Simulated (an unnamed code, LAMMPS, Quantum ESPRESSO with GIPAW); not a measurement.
# Reading the 11B spectrum of a model aluminoborate glass

The model is an aluminoborate glass of 35 atoms, Al4B6Ca2Na4O19, relaxed by DFT. Its 11B parameters were calculated by GIPAW (PBE, shifts against BF3·OEt2), field gradients by PAW.

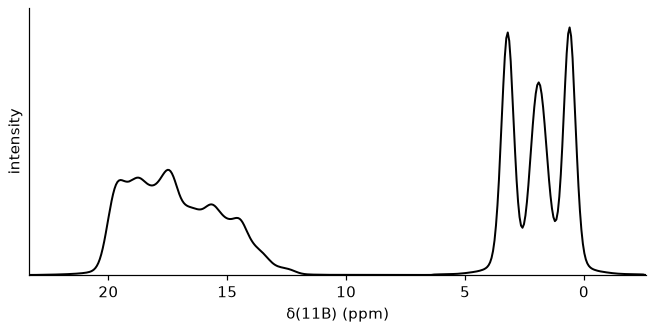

Simulated spectrum: 11B fast MAS, 20 T (273.3 MHz), central transition to second order, lines broadened by 0.6 ppm; rigid lattice, with dipolar and J couplings and satellite transitions left out. Well-separated maxima, weaker and overlapping ones left out (ppm: height): 17.5: 0.42, 3.2: 0.98, 1.9: 0.78, 0.6: 1.00.

```csv
line,δ_iso (ppm),span on the shift scale (ppm),|C_Q| (MHz),η_Q
1,20.7,12.8,2.54,0.16
2,20.2,34.3,2.49,0.39
3,17.1,41.3,2.40,0.47
4,3.3,13.2,0.52,0.62
5,2.3,15.9,1.08,0.42
6,0.6,7.8,0.28,0.69
```

**Question.** What surrounds the B atoms behind each line?

In the model: B[3]: lines 1, 2, 3; B[4]: lines 4, 5, 6. The classes stand apart in shift or in quadrupolar coupling.

```csv
atom,surroundings,further,mean bond (Å),bridge angle (°),δ_iso (ppm)
B9,B[3],"next 2 Al, 1 B",1.381,119,20.7
B7,B[3],next 1 B,1.388,135,20.2
B8,B[3],"next 2 Al, 1 B (an anion bridges three) (a shared edge)",1.383,112,17.1
B10,B[4],"next 2 Al, 2 B",1.509,121,3.3
B6,B[4],"next 3 Al, 2 B (an anion bridges three)",1.502,122,2.3
B5,B[4],"next 1 Al, 3 B",1.504,130,0.6
```

Higher coordination shields B: the mean shift drops by 17 ppm for each further neighbour. Planar BO3 has the far larger coupling (P_Q 2.5 against 0.7 MHz), which broadens its line and pulls it towards the narrow BO4 line, the more so the weaker the magnet. The shares of structural units belong to this one small cell, cooled at 20 K/ps, and are not those of a real glass; strain and the lack of motion tend to raise C_Q of tetrahedral and modifier sites. The cell's shape was held, which leaves principal stresses that differ by up to 5.6 GPa. The response used a single k-point, (¼, ¼, ¼). In tests on three oxide cells of about 25 atoms that left errors of 1 to 3.5 ppm on Si and Al, under 1 ppm on B, Li and H and 5 to 12 ppm on O (r.m.s., against a shifted 2×2×2 mesh); other nuclei were not tested. Spans missed by up to 10 ppm on Si and Al and by tens of ppm on O, so none are given for anions. The reference line of 11B has a scatter of 0.18 ppm.

Measured cost of this study's runs, whether or not they are used above (PBE, Na4Ca2Al4B6O19, 35 atoms), on shared hosts:

| program | run | k-mesh | cutoff | hardware | wall time |
| --- | --- | --- | --- | --- | --- |
| unnamed code | SCF and fields at the nuclei | 2×2×2 | 420 eV | 2 threads of Intel Xeon at 2.30GHz | 17 s |

Each time is that of one step. Some steps read the files of earlier runs, which need not all be listed here.

[Logs are printed without paths, hosts, clocks, repeated set-up lines and the standing remarks that a program may print on its own settings, such as how far it seeks lower states.]

[Hosts, paths, dates, database ids (printed as entryN), source tags and the programs' standing remarks are cut or masked in the printed files.]

[Where a shifted k mesh is named, it is that of the shielding runs; field gradients and relaxations by the unnamed code can have run on the unshifted mesh.]

[This study's Quantum ESPRESSO runs used a patched development version (8.0dev).]
